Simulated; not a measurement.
**C3AlN3 (Al(CN)3): density, localisation and related maps**

The calculation's input:

```
crystal:
  periodic: [false, false, false]
  atoms:
    - {symbol: Al, position_ang: [-0.000585, 0.001246, 0.000292]}
    - {symbol: C, position_ang: [1.917494, 0.017963, -0.000122]}
    - {symbol: N, position_ang: [3.092713, 0.021958, 0.002246]}
    - {symbol: C, position_ang: [-0.974755, 1.653519, -0.014367]}
    - {symbol: N, position_ang: [-1.570051, 2.666762, -0.025363]}
    - {symbol: C, position_ang: [-0.943687, -1.668947, 0.015137]}
    - {symbol: N, position_ang: [-1.521139, -2.692501, 0.022177]}
basis:
  gaussian: {orbitals: def2-TZVP, initial_orbitals: start.molden}
hamiltonian: {xc: pbe0, dispersion: d4}
scf: {omitted_lower_state_checks: [starts]}
output: {orbitals: {seedname: orbitals}}
```

Command:

```sh
dft run in.yaml --threads 4 --pin off --events-out ev --progress --plain --max-ram 4787MiB
```

Geometry: PBE-D4/def2-SVP.

The calculation used an electronic-structure code, RKS PBE0-D4/def2-TZVP.

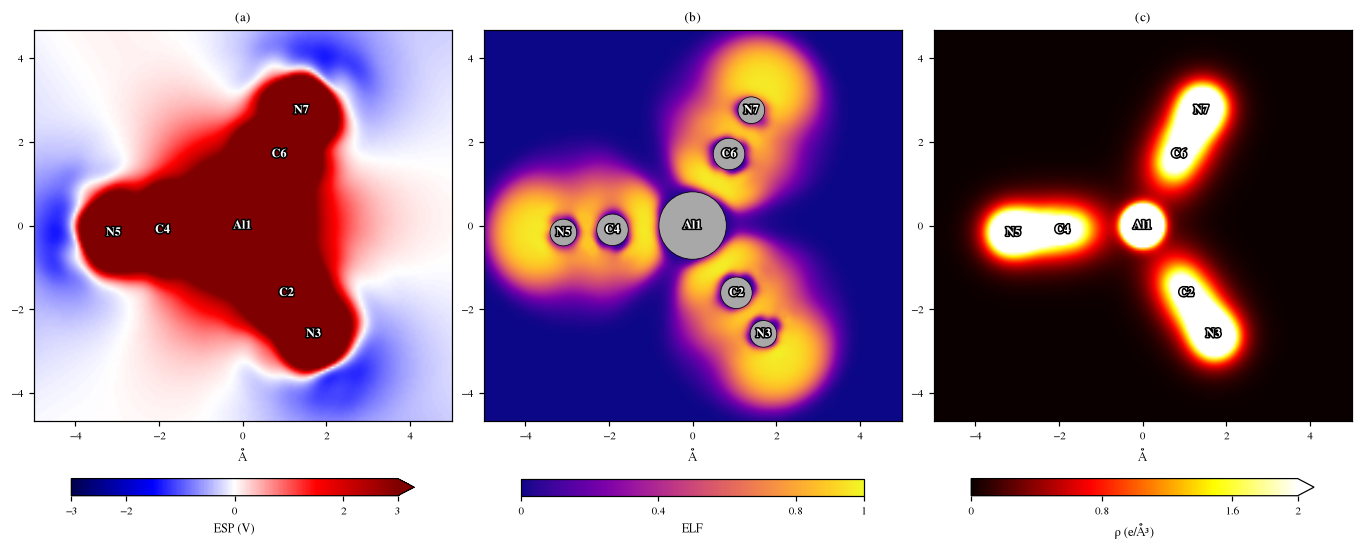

Figure 1. (a) molecular electrostatic potential; (b) electron localisation function; (c) total electron density on the molecular plane. Grey discs cover the atomic cores in the ELF map.

### What does the map show?

The section cuts through Al, C and N sites.
C–N (1.18 Å): ρ at the midpoint is about 3.6 e/Å³; the ELF peaks at about 0.85 between the atoms: a short, multiple covalent bond.
C–Al (1.92 Å): ρ is about 0.73 e/Å³ halfway; the ELF peaks at about 0.95 between the atoms (a polar covalent bond).
The ELF also peaks beside N3, N5 and N7, away from the bonds: lone-pair regions.
Outside the dense part of the molecule the potential is most negative (−1.4 V) near N3, N5 and N7.

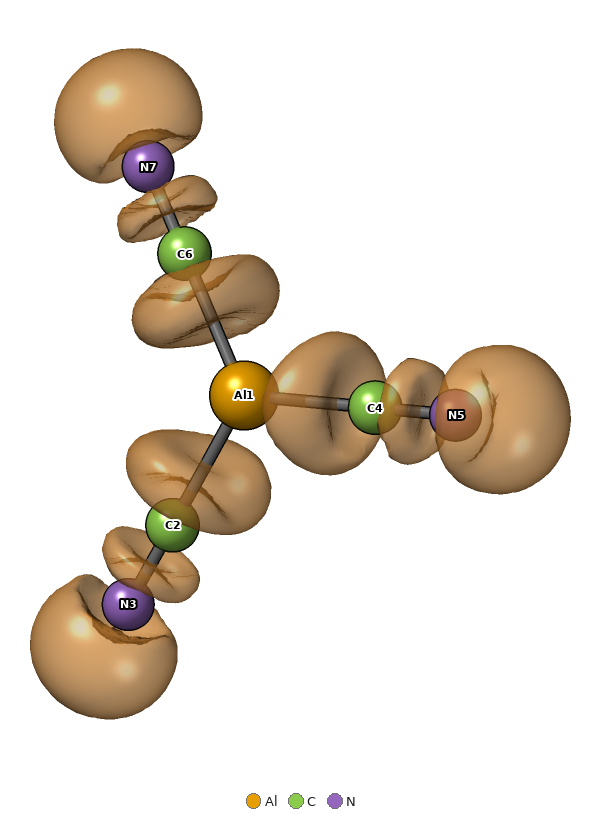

Figure 2. Isosurface of the ELF at 0.8 (orange), seen at a tilt. Only the valence region is drawn (cores and ρ < 0.01 e/Å³ removed).

### Identify the bonds, lone pairs and shells in this picture.

The ELF exceeds this value in three regions between bonded C–N atoms (shared pairs), three lobes of the valence shell of C pointing towards Al (polar bonds) and three lobes on N, pointing away from the bonds (lone pairs).

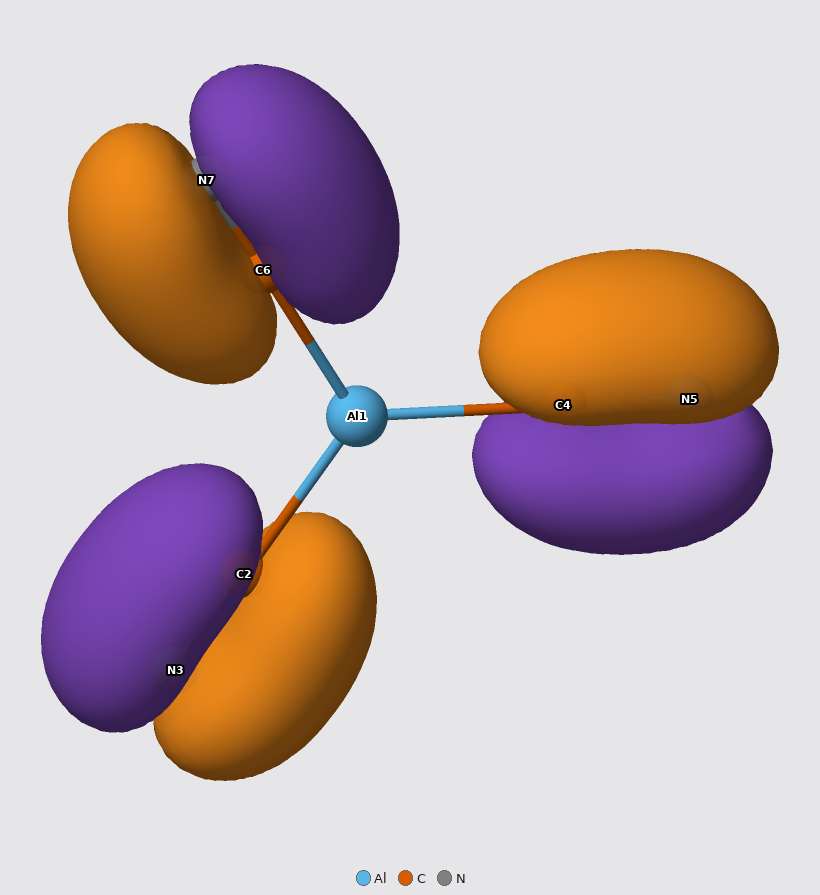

Figure 3. One frontier orbital at ±0.08 Å⁻³ᐟ² (orange and purple are the two phases), seen at a tilt.

### Which orbital is it: HOMO or LUMO?

The HOMO, at −10.65 eV. It lies mainly on N3 (about 20 %), N5 (about 20 %), N7 (about 20 %), C2 (about 15 %), C4 (about 15 %) and C6 (about 15 %); it is symmetric in the molecular plane (an in-plane orbital: σ, lone-pair or in-plane π type).

Run time: the PBE0-D4/def2-TZVP single point behind this (7 atoms in its input) needed 2.7 s of wall time on 4 threads of Arm Neoverse V1. The host was shared with other jobs. The program was a development build.
